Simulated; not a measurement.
```
Li Sc F
1.0
     5.02986    0.00000    0.00000
     0.00000    5.02986    0.00000
     0.00000    0.00000    5.27481
Li Sc F
1 2 8
Direct
  0.00000 0.00000 0.50000
  0.00000 0.50000 0.00000
  0.50000 0.00000 0.00000
  0.24513 0.24513 0.22810
  0.75487 0.75487 0.22810
  0.75487 0.24513 0.77190
  0.24513 0.75487 0.77190
  0.24513 0.24513 0.77190
  0.75487 0.75487 0.77190
  0.75487 0.24513 0.22810
  0.24513 0.75487 0.22810
```

Space group P4/mmm; a structure generated by program, which may or may not match a known phase; computed without spin polarisation.

Method: DFT PBE, scalar-relativistic, plane waves, PAW.

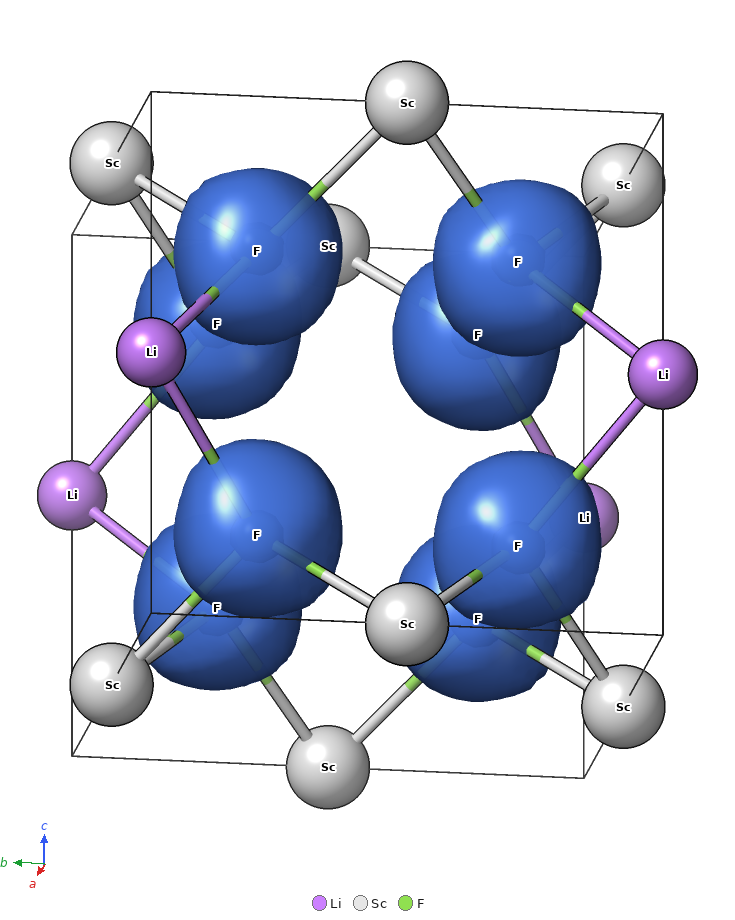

LiSc₂F₈. Isosurface of the ELF at 0.65 (blue), seen at an oblique angle. Core shells and regions of very low density are left out. Sticks mark near contacts.

> What do the ELF domains correspond to?

The surface consists of eight regions wrapped around F (the valence shell of each), counted in one cell of 11 atoms. Any copies at cell faces, edges or corners count once.

Values along some short contacts:
Sc–F (2.15 Å): the ELF peaks at about 0.80 in the valence shell of F, 0.6 Å from its nucleus, and drops to about 0.10 between the two atoms; no shared electron pair shows on this line. Li–F (2.26 Å): the ELF peaks at about 0.85 in the valence shell of F, 0.6 Å from its nucleus, and is about 0.30 at the midpoint.

Cost: the PBE single point behind this (11 atoms in its input) took 3.8 min on one thread of Arm Neoverse N1, with a peak memory of 0.92 GiB. Command: `dft run input.yaml --threads 1 --pin off --max-ram 2560MiB --backend cpu --events-out ev --progress --plain --runs-dir out`. The host was shared, and the program was a development build.
